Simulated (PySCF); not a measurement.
## Run report: BSiH₅, geometry relaxation

- system: BSiH₅
- method: PBE0-D3(BJ)/def2-SVP geometry optimisation, gas phase (PySCF 2.14.0)

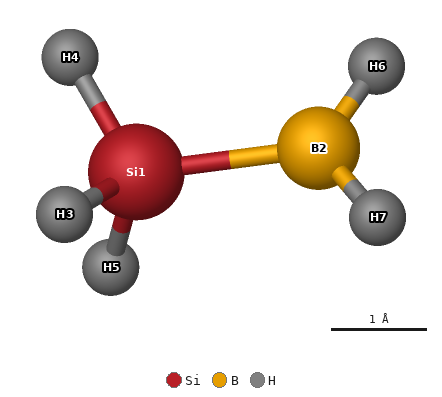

The starting structure (ball-and-stick view, seen at a tilt; atoms are numbered from 1 in the order of the input). Bond lengths as drawn: B–H 1.18 Å, B–Si 1.95 Å and H–Si 1.44 to 1.49 Å.

## Input
```
{"job": {"xc": "PBE0", "basis": "def2-SVP", "d3": "d3bj", "grid": 2, "kind": "geom", "shake": 0.01}, "charge": 0, "multiplicity": 1}
Si    -0.561380    -0.510095     0.054375
B      0.913025     0.762085    -0.047080
H     -0.258561    -1.819948     0.562073
H     -1.684689    -0.048962     0.875706
H     -1.163434    -0.740120    -1.292551
H      0.782299     1.914822     0.164744
H      2.003358     0.408214    -0.340115
```

The first line tells a small driver script what to run in PySCF; the rest is the geometry in Å.

Launched with:
```bash
OMP_NUM_THREADS=1 python <driver script> task.json out
```

## The program's output
```
step   0  E = -317.00902392  max force = 0.021400
step   1  E = -317.01370394  max force = 0.002173
step   2  E = -317.01376544  max force = 0.000739
step   3  E = -317.01377370  max force = 0.000275
optimisation converged
```

## Trajectory as extended XYZ (Å, eV, eV/Å), 4 frames, from step=0 to step=3
```
7
Properties=species:S:1:pos:R:3:forces:R:3 step=0 energy=-8626.25492
Si   -0.5614   -0.5101    0.0544   -0.9966   0.1358  -0.3424
B     0.9130    0.7621   -0.0471    0.4058   0.0578  -0.0661
H    -0.2586   -1.8199    0.5621    0.5277  -1.1005   0.3915
H    -1.6847   -0.0490    0.8757   -0.4556   0.3319   0.3757
H    -1.1634   -0.7401   -1.2926    0.0965   0.0872  -0.2927
H     0.7823    1.9148    0.1647   -0.1732   0.7031   0.1128
H     2.0034    0.4082   -0.3401    0.5953  -0.2153  -0.1787
7
Properties=species:S:1:pos:R:3:forces:R:3 step=1 energy=-8626.38227
Si   -0.6298   -0.5360    0.0764    0.0603   0.1023  -0.0951
B     0.9142    0.7491   -0.0557    0.0066   0.0989   0.0314
H    -0.1974   -1.8760    0.5677   -0.0277  -0.1118   0.0312
H    -1.7595   -0.0393    0.9212   -0.0162  -0.0245  -0.0046
H    -1.1334   -0.6992   -1.3339   -0.0078  -0.0124   0.0614
H     0.7679    1.9356    0.1321    0.0029  -0.0243  -0.0153
H     2.0198    0.3731   -0.3694   -0.0181  -0.0282  -0.0089
7
Properties=species:S:1:pos:R:3:forces:R:3 step=2 energy=-8626.38394
Si   -0.6254   -0.5355    0.0762    0.0380   0.0329  -0.0024
B     0.9151    0.7563   -0.0533    0.0168   0.0301   0.0038
H    -0.2064   -1.8855    0.5676   -0.0140  -0.0125   0.0004
H    -1.7602   -0.0450    0.9180   -0.0117  -0.0110   0.0036
H    -1.1339   -0.7004   -1.3287   -0.0067  -0.0067  -0.0004
H     0.7753    1.9434    0.1289   -0.0190  -0.0123  -0.0018
H     2.0173    0.3742   -0.3702   -0.0034  -0.0205  -0.0032
7
Properties=species:S:1:pos:R:3:forces:R:3 step=3 energy=-8626.38417
Si   -0.6226   -0.5336    0.0769    0.0112  -0.0075   0.0141
B     0.9179    0.7575   -0.0528    0.0019   0.0044  -0.0047
H    -0.2110   -1.8876    0.5670   -0.0045   0.0071  -0.0048
H    -1.7601   -0.0466    0.9178   -0.0004  -0.0012   0.0012
H    -1.1334   -0.6996   -1.3270   -0.0014   0.0005  -0.0085
H     0.7715    1.9435    0.1276   -0.0014   0.0014  -0.0008
H     2.0195    0.3738   -0.3710   -0.0055  -0.0049   0.0035
```

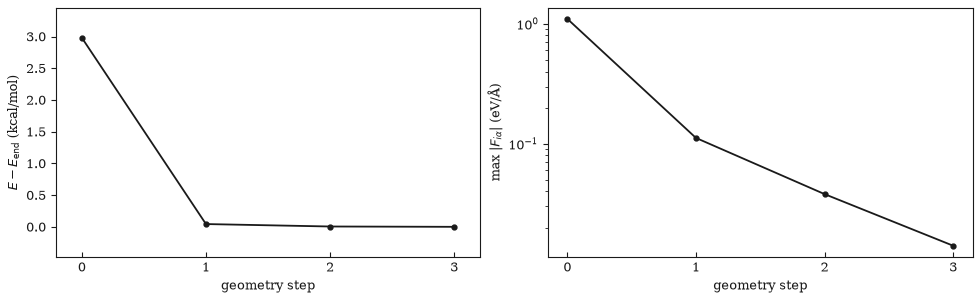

Progress of the relaxation, step by step (steps are counted from 0).

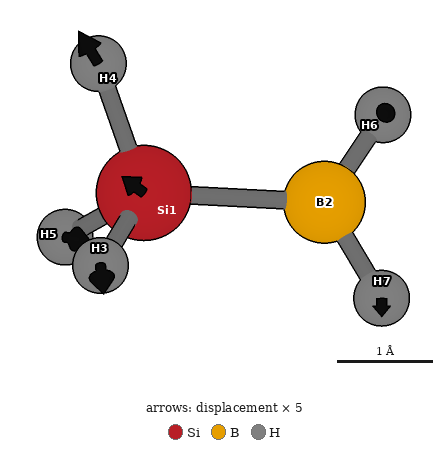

The starting structure with the displacements as black arrows, magnified 5 times (ball-and-stick view, seen at a tilt). The two geometries are laid on each other by the best rigid fit. H4 moves most after the best rigid fit: 0.084 Å. By element the largest moves are H 0.084 Å, Si 0.062 Å, B 0.013 Å. Distances before and after: Si1–B2 1.950 → 2.014 Å, Si1–H3 1.437 → 1.498 Å, Si1–H4 1.466 → 1.496 Å, B2–H6 1.179 → 1.209 Å. Among the angles that change: B2–Si1–H5 111.0° → 105.7°, H3–Si1–H4 104.5° → 108.6°, B2–Si1–H3 117.0° → 113.0°. After 3 geometry steps the energy has fallen by 2.98 kcal/mol. Largest force component: 1.1 eV/Å at the start, 0.014 eV/Å at the end. (Atoms are counted from 1 in the order of the input.)

## Results in brief

```csv
quantity,value
outcome,converged
total energy,−317.013774 hartree
dipole moment,0.42 D
point group,C1
hardware,"1 CPU thread, shared host"
wall time,3 s
peak memory,0.32 GiB
```

Hardware: one thread of AMD EPYC 9R45. The machine was shared with other jobs.
